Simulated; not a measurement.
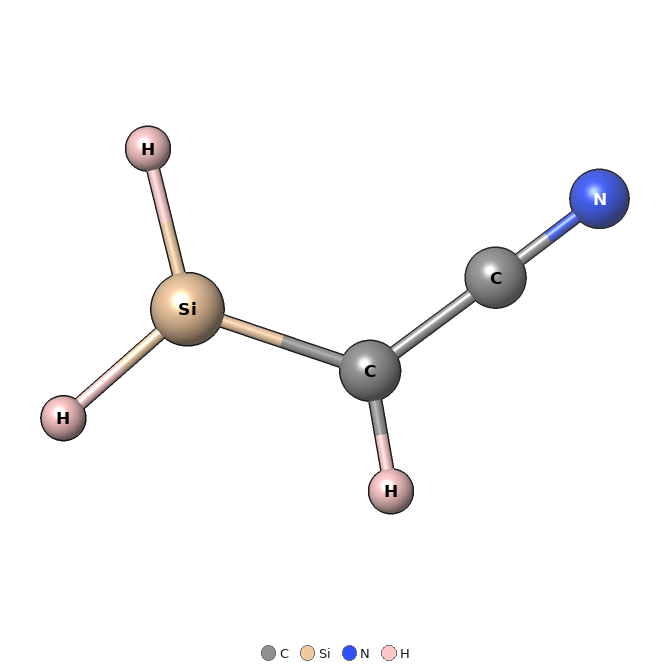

All atoms lie in one plane, which faces the viewer. The computed structure is the end point of a PBE-D4/def2-SVP optimisation. No frequency run is at hand to confirm it as a minimum.

Question: List the symmetry elements and name the point group.

Answer: It has 1 mirror plane, so the point group is Cs. The group has 2 operations. The geometry is achiral, and symmetry allows a dipole moment.

Timing: the calculation behind this (7 atoms in its input) took 4.6 s (wall time) on 2 threads of Intel Xeon 6975P-C. The host was shared, so the time is rough. The program was a development build.
